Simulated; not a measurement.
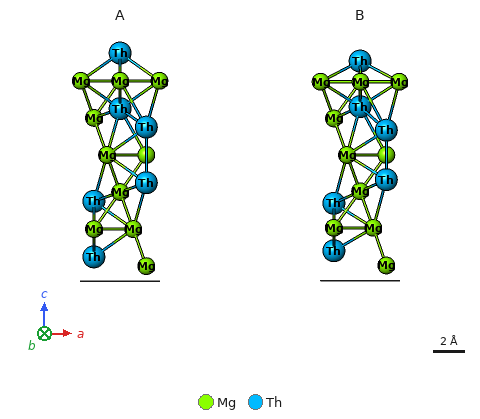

Two geometries of a slab of composition ThMg2 (cut from the Fd-3m phase), drawn at one scale. One is the start of a relaxation, the other its converged end. Style: ball-and-stick. Shown: the cell of the calculation, outlined in the plane, without the vacuum (origin shifted), along the b axis.

These are results of DFT PBEsol, scalar-relativistic, plane waves, PAW, not measurements. Set-up: plane-wave cutoff 420 eV; k-point mesh 6 × 6 × 1; occupations gaussian; smearing width 0.1 eV; no spin polarisation; dipole correction; atoms relaxed in a fixed cell; force threshold 0.02 eV/Å; at most 60 steps.

### Which one is relaxed?

Structure B is the relaxed one. The slab is the (1 1 1) face of ThMg2. Over 5 accepted moves (6 points after the start) the energy falls by 0.746 eV per cell of the calculation. Largest force component: 1.6 eV/Å at the start, 0.013 eV/Å at the end. 1 step only repeated the SCF at the same geometry. The largest move relative to the structure's centre is that of a Th atom, 0.53 Å along the normal (−c). By element the largest moves are Th 0.53 Å, Mg 0.08 Å. The cell stays as it was. Some distances before and after: Th–Th 3.663 → 3.005 Å, Th–Th 3.663 → 3.127 Å, Th–Th 3.663 → 3.258 Å, Mg–Th 3.507 → 3.286 Å. Bond angles that change, for instance: Th–Mg–Mg 115.2° → 109.0°, Th–Mg–Mg 64.8° → 60.2°, Th–Mg–Th 117.0° → 113.0°.

Cost: the PBEsol relaxation behind this (18 atoms in its input) took 6.2 min on 4 threads of Arm Neoverse N1, with a peak memory of 2.4 GiB. Launch command: `dft run input.yaml --threads 4 --pin off --max-ram 7168MiB --backend cpu --events-out ev --progress --plain --runs-dir out`. The host was shared, so the time is rough. The program was a development build.
